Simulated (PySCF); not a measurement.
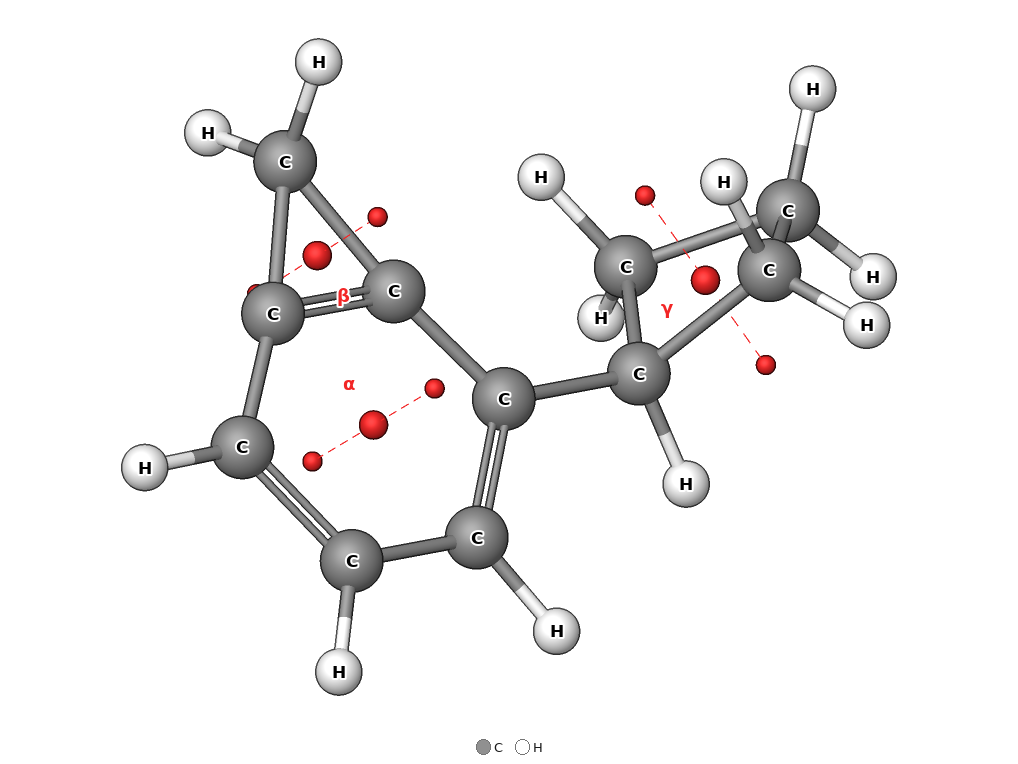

The small points mark where nucleus-independent chemical shifts (NICS) were computed: at the centre of each lettered ring and 1 Å above and below it. The computed structure is the end point of a PBE0-D3(BJ)/def2-SVP optimisation. No frequency run is at hand to confirm it as a minimum. Level of theory: GIAO PBE0/pcSseg-1 NMR shielding, non-relativistic, IEF-PCM water (PySCF 2.14.0).

Give NICS(0), NICS(1) and the out-of-plane component NICS(1)zz for each ring (means of the two sides).

```csv
ring,members,NICS(0),NICS(1),NICS(1)zz
α,C6,−8.3,−11.7,−26.6
β,C3,−21.6,−7.2,−13.4
γ,C4,−2.1,−1.1,2.7
```

Values in ppm.

Question: What do the values say about the ring currents?

Answer: Ring α: diatropic, as in an aromatic ring. NICS is one index among several.

The PBE0/pcSseg-1 NMR shielding run behind this (23 atoms in its input) took 53 s (wall time) on one thread of Arm Neoverse V1, with a peak memory of 1.4 GiB. The host was shared, so the time is rough.
